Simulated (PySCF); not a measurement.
## Run report: CH7FN2Si, geometry relaxation

The run: geometry relaxation of CH7FN2Si, SMILES NC(N)(F)[SiH3]. Method and program: PBE0-D3(BJ)/def2-SVP geometry optimisation, gas phase (PySCF 2.14.0).

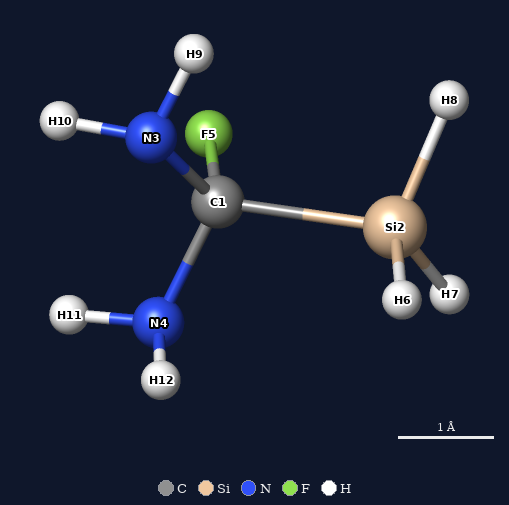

Figure 1. The input geometry (ball-and-stick view, seen at a tilt; atoms are numbered from 1 in the order of the input). Bond lengths as drawn: C–F 1.43 Å, C–N 1.39 to 1.45 Å, C–Si 1.92 Å, H–N 1.00 to 1.02 Å and H–Si 1.44 to 1.47 Å.

Key numbers:

```csv
quantity,value
outcome,converged
total energy,−540.480655 hartree
dipole moment,2.22 D
point group,C1
hardware,"1 CPU thread, shared host"
wall time,60 s
peak memory,0.6 GiB
```

Input:
```
{"job": {"xc": "PBE0", "basis": "def2-SVP", "d3": "d3bj", "grid": 2, "kind": "geom", "shake": 0.01}, "charge": 0, "multiplicity": 1}
C     -0.013931     0.005591    -0.399122
Si    -0.460567    -1.008462     1.167420
N      1.325503     0.374854    -0.494132
N     -0.866081     1.171054    -0.483401
F     -0.385603    -0.776690    -1.542687
H     -0.101853    -0.176854     2.323311
H     -1.869228    -1.308340     1.110082
H      0.382680    -2.209633     1.123895
H      1.940874    -0.432071    -0.401663
H      1.560373     0.866792    -1.338730
H     -0.774611     1.670012    -1.343886
H     -0.699065     1.796162     0.295914
```

The first line tells a small driver script what to run in PySCF; the rest is the geometry in Å.

Command:
```bash
OMP_NUM_THREADS=1 python <driver script> task.json out
```

Log:
```
step   0  E = -540.47479305  max force = 0.024197
step   1  E = -540.48024117  max force = 0.005778
step   2  E = -540.48045583  max force = 0.002046
step   3  E = -540.48051731  max force = 0.001123
step   4  E = -540.48057105  max force = 0.001643
step   5  E = -540.48060696  max force = 0.001420
step   6  E = -540.48063583  max force = 0.000923
step   7  E = -540.48064799  max force = 0.000583
step   8  E = -540.48065274  max force = 0.000483
step   9  E = -540.48065459  max force = 0.000392
optimisation converged
```

Trajectory as extended XYZ (Å, eV, eV/Å), 10 frames, from step=0 to step=9:
```
12
Properties=species:S:1:pos:R:3:forces:R:3 step=0 energy=-14707.06823
C    -0.0139    0.0056   -0.3991   -0.9705   1.0647  -1.2442
Si   -0.4606   -1.0085    1.1674    0.7373   0.4442  -0.7011
N     1.3255    0.3749   -0.4941    1.0179  -0.8889   1.0136
N    -0.8661    1.1710   -0.4834   -0.6035  -0.9830   1.0951
F    -0.3856   -0.7767   -1.5427    0.0444   0.0536   0.6027
H    -0.1018   -0.1769    2.3233    0.0014   0.1918   0.4688
H    -1.8692   -1.3083    1.1101   -0.8796  -0.2859   0.0747
H     0.3827   -2.2096    1.1239    0.2068  -0.4737   0.1349
H     1.9409   -0.4321   -0.4017    0.1309   0.0971  -0.0866
H     1.5604    0.8668   -1.3387   -0.0553   0.3234  -0.5588
H    -0.7746    1.6700   -1.3439    0.2543   0.3358  -0.8218
H    -0.6991    1.7962    0.2959    0.1160   0.1210   0.0227
12
Properties=species:S:1:pos:R:3:forces:R:3 step=1 energy=-14707.21648
C    -0.0563    0.0465   -0.4103    0.2130  -0.2885   0.2582
Si   -0.4460   -0.9086    1.2158   -0.0257   0.0203   0.0042
N     1.3465    0.2155   -0.5722   -0.1038   0.2971  -0.0888
N    -0.8115    1.2524   -0.4780   -0.0174   0.1882  -0.0478
F    -0.5666   -0.7768   -1.4250   -0.0940  -0.0690  -0.2388
H    -0.1460   -0.0585    2.4063    0.0119   0.0171   0.0063
H    -1.8804   -1.2938    1.2180   -0.0642  -0.0152   0.0150
H     0.3975   -2.1431    1.2571    0.0328   0.0383   0.0014
H     1.8486   -0.6675   -0.5692   -0.0016  -0.0975   0.0014
H     1.5532    0.6978   -1.4499    0.0261  -0.0315   0.0489
H    -0.7079    1.6871   -1.3983   -0.0083  -0.0367   0.0626
H    -0.4903    1.9160    0.2233    0.0311  -0.0227  -0.0226
12
Properties=species:S:1:pos:R:3:forces:R:3 step=2 energy=-14707.22232
C    -0.0576    0.0353   -0.4119    0.0997  -0.0672   0.0133
Si   -0.4527   -0.9103    1.2186   -0.0293  -0.0018  -0.0252
N     1.3417    0.2217   -0.5744   -0.0330  -0.0340   0.0098
N    -0.8061    1.2490   -0.4752   -0.1052   0.0815   0.0250
F    -0.5709   -0.7781   -1.4417    0.0095   0.0288  -0.0224
H    -0.1546   -0.0470    2.4013    0.0019   0.0119  -0.0166
H    -1.8885   -1.3034    1.2265    0.0056   0.0017   0.0019
H     0.4041   -2.1343    1.2691    0.0193   0.0111   0.0142
H     1.8444   -0.6632   -0.5766    0.0230  -0.0111  -0.0047
H     1.5497    0.7085   -1.4480   -0.0117  -0.0074   0.0101
H    -0.7005    1.6830   -1.3939   -0.0050  -0.0178   0.0020
H    -0.4682    1.9059    0.2239    0.0252   0.0044  -0.0073
12
Properties=species:S:1:pos:R:3:forces:R:3 step=3 energy=-14707.22399
C    -0.0576    0.0317   -0.4127    0.0113  -0.0183  -0.0555
Si   -0.4552   -0.9105    1.2168   -0.0185  -0.0059  -0.0100
N     1.3411    0.2174   -0.5736   -0.0036  -0.0577   0.0237
N    -0.8077    1.2489   -0.4696   -0.0257  -0.0135   0.0479
F    -0.5710   -0.7736   -1.4503    0.0142   0.0446   0.0240
H    -0.1617   -0.0343    2.3908   -0.0043   0.0080  -0.0077
H    -1.8897   -1.3099    1.2261    0.0167  -0.0014  -0.0018
H     0.4125   -2.1263    1.2790    0.0072   0.0011   0.0147
H     1.8444   -0.6683   -0.5802   -0.0055   0.0231   0.0024
H     1.5489    0.7074   -1.4447   -0.0022   0.0074  -0.0101
H    -0.7064    1.6810   -1.3891   -0.0065  -0.0035  -0.0234
H    -0.4567    1.9036    0.2251    0.0169   0.0161  -0.0042
12
Properties=species:S:1:pos:R:3:forces:R:3 step=4 energy=-14707.22545
C    -0.0576    0.0272   -0.4144   -0.0668   0.0103  -0.0845
Si   -0.4580   -0.9115    1.2145    0.0104  -0.0003   0.0125
N     1.3400    0.2109   -0.5733    0.0243  -0.0302   0.0126
N    -0.8076    1.2483   -0.4600    0.0459  -0.0353   0.0505
F    -0.5743   -0.7635   -1.4608    0.0131   0.0293   0.0391
H    -0.1767   -0.0157    2.3763   -0.0101   0.0016   0.0034
H    -1.8883   -1.3230    1.2227    0.0082  -0.0089  -0.0066
H     0.4247   -2.1155    1.2990   -0.0051  -0.0059   0.0086
H     1.8429   -0.6749   -0.5853   -0.0087   0.0176   0.0081
H     1.5487    0.7067   -1.4409    0.0031   0.0099  -0.0110
H    -0.7190    1.6748   -1.3836   -0.0144  -0.0002  -0.0223
H    -0.4341    1.9033    0.2234    0.0001   0.0121  -0.0104
12
Properties=species:S:1:pos:R:3:forces:R:3 step=5 energy=-14707.22643
C    -0.0578    0.0245   -0.4163   -0.0730   0.0197  -0.0530
Si   -0.4591   -0.9122    1.2138    0.0224   0.0086   0.0175
N     1.3399    0.2050   -0.5746    0.0286  -0.0002  -0.0013
N    -0.8048    1.2493   -0.4509    0.0682  -0.0252   0.0219
F    -0.5793   -0.7543   -1.4672    0.0035   0.0141   0.0294
H    -0.1938   -0.0016    2.3678   -0.0109  -0.0033   0.0064
H    -1.8849   -1.3375    1.2166   -0.0005  -0.0110  -0.0079
H     0.4351   -2.1065    1.3190   -0.0081  -0.0068   0.0007
H     1.8419   -0.6809   -0.5889   -0.0087   0.0079   0.0083
H     1.5504    0.7053   -1.4394    0.0027   0.0039  -0.0038
H    -0.7364    1.6681   -1.3801   -0.0175  -0.0068  -0.0081
H    -0.4105    1.9079    0.2177   -0.0066  -0.0007  -0.0101
12
Properties=species:S:1:pos:R:3:forces:R:3 step=6 energy=-14707.22722
C    -0.0577    0.0237   -0.4172   -0.0347   0.0164   0.0024
Si   -0.4586   -0.9119    1.2147    0.0156   0.0087   0.0106
N     1.3405    0.1998   -0.5769    0.0153   0.0186  -0.0091
N    -0.7995    1.2518   -0.4422    0.0474   0.0045  -0.0058
F    -0.5865   -0.7449   -1.4692   -0.0061  -0.0101   0.0017
H    -0.2139    0.0087    2.3652   -0.0066  -0.0049   0.0052
H    -1.8795   -1.3537    1.2074   -0.0044  -0.0071  -0.0055
H     0.4451   -2.0976    1.3381   -0.0048  -0.0040  -0.0053
H     1.8408   -0.6866   -0.5909   -0.0031  -0.0028   0.0049
H     1.5526    0.7023   -1.4402    0.0011  -0.0026   0.0003
H    -0.7589    1.6592   -1.3783   -0.0132  -0.0113   0.0053
H    -0.3837    1.9162    0.2072   -0.0065  -0.0053  -0.0047
12
Properties=species:S:1:pos:R:3:forces:R:3 step=7 energy=-14707.22755
C    -0.0575    0.0251   -0.4161    0.0078   0.0107   0.0300
Si   -0.4574   -0.9110    1.2167    0.0017   0.0017   0.0000
N     1.3412    0.1986   -0.5785   -0.0008   0.0157  -0.0069
N    -0.7956    1.2548   -0.4393    0.0116   0.0132  -0.0132
F    -0.5909   -0.7421   -1.4659   -0.0099  -0.0139  -0.0125
H    -0.2235    0.0094    2.3694   -0.0013  -0.0027   0.0021
H    -1.8758   -1.3611    1.2017   -0.0028  -0.0013  -0.0016
H     0.4495   -2.0942    1.3435   -0.0002  -0.0002  -0.0049
H     1.8400   -0.6886   -0.5899    0.0009  -0.0051   0.0017
H     1.5533    0.6989   -1.4431   -0.0005  -0.0046   0.0008
H    -0.7719    1.6534   -1.3796   -0.0061  -0.0084   0.0063
H    -0.3705    1.9240    0.1986   -0.0005  -0.0051  -0.0019
12
Properties=species:S:1:pos:R:3:forces:R:3 step=8 energy=-14707.22768
C    -0.0572    0.0268   -0.4141    0.0247   0.0059   0.0248
Si   -0.4565   -0.9103    1.2184   -0.0064  -0.0034  -0.0057
N     1.3416    0.1991   -0.5792   -0.0095   0.0047  -0.0026
N    -0.7937    1.2570   -0.4393   -0.0089   0.0089  -0.0042
F    -0.5932   -0.7421   -1.4616   -0.0065  -0.0106  -0.0127
H    -0.2260    0.0066    2.3745    0.0018  -0.0006   0.0002
H    -1.8743   -1.3630    1.1995   -0.0001   0.0023   0.0010
H     0.4509   -2.0934    1.3423    0.0018   0.0014  -0.0018
H     1.8397   -0.6885   -0.5877    0.0018  -0.0020   0.0005
H     1.5526    0.6961   -1.4459   -0.0007  -0.0034  -0.0001
H    -0.7780    1.6497   -1.3820   -0.0009  -0.0034   0.0015
H    -0.3650    1.9292    0.1926    0.0031   0.0000  -0.0010
12
Properties=species:S:1:pos:R:3:forces:R:3 step=9 energy=-14707.22773
C    -0.0569    0.0279   -0.4125    0.0201   0.0022   0.0100
Si   -0.4560   -0.9098    1.2195   -0.0069  -0.0040  -0.0051
N     1.3415    0.1998   -0.5794   -0.0088  -0.0011   0.0000
N    -0.7933    1.2581   -0.4396   -0.0121   0.0013   0.0023
F    -0.5943   -0.7429   -1.4588   -0.0024  -0.0038  -0.0058
H    -0.2256    0.0047    2.3774    0.0026   0.0003  -0.0002
H    -1.8738   -1.3626    1.1995    0.0008   0.0030   0.0016
H     0.4515   -2.0932    1.3405    0.0014   0.0010   0.0004
H     1.8396   -0.6880   -0.5858    0.0012   0.0003   0.0007
H     1.5515    0.6938   -1.4480   -0.0003  -0.0013  -0.0009
H    -0.7813    1.6468   -1.3838    0.0007   0.0001  -0.0017
H    -0.3622    1.9324    0.1885    0.0035   0.0020  -0.0012
```

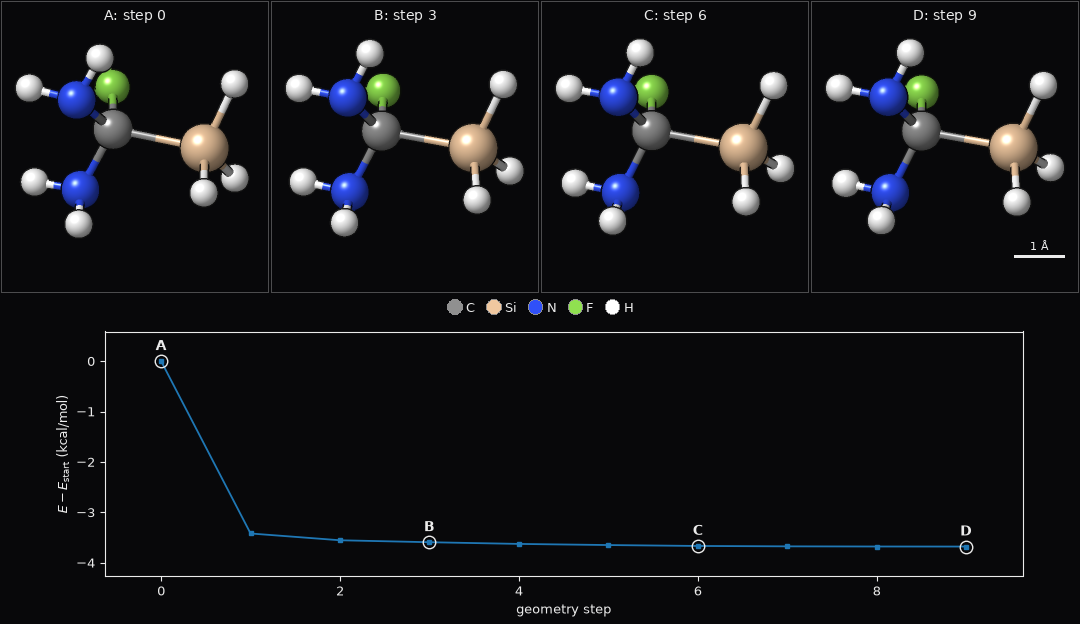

Figure 2. Frames of the relaxation (ball-and-stick view, seen at a tilt) above the curves, on which the letters mark them (steps are counted from 0).

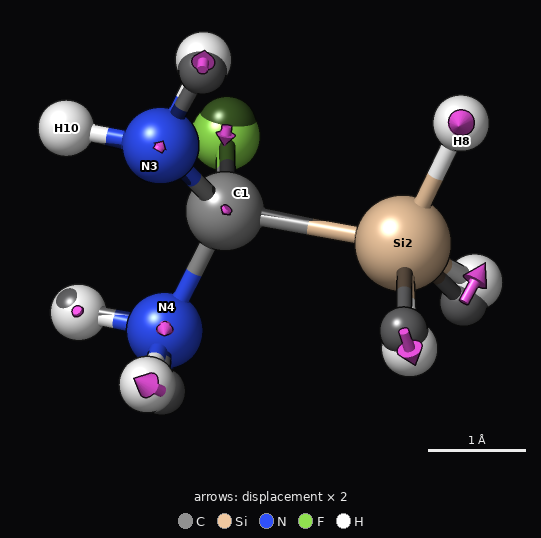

Figure 3. Start (faint) and end (solid) with the displacements as pink arrows, magnified 2 times (ball-and-stick view, seen at a tilt). The two geometries are laid on each other by the best rigid fit. After 9 geometry steps the energy has fallen by 3.68 kcal/mol. The largest force component goes from 1.2 to 0.02 eV/Å. H7 moves most after the best rigid fit: 0.25 Å. By element the largest moves are H 0.25 Å, F 0.12 Å, N 0.09 Å, C 0.05 Å, Si 0.02 Å. Among the contacts that change: Si2–H7 1.441 → 1.488 Å, C1–F5 1.435 → 1.406 Å, Si2–H8 1.468 → 1.496 Å, C1–N3 1.393 → 1.419 Å. Among the angles that change: C1–N4–H11 113.5° → 109.8°, Si2–C1–N3 114.8° → 111.3°, C1–Si2–H8 105.9° → 109.2°. (Atoms are counted from 1 in the order of the input.)

Hardware used: one thread of Arm Neoverse V1. The machine was shared with other jobs.
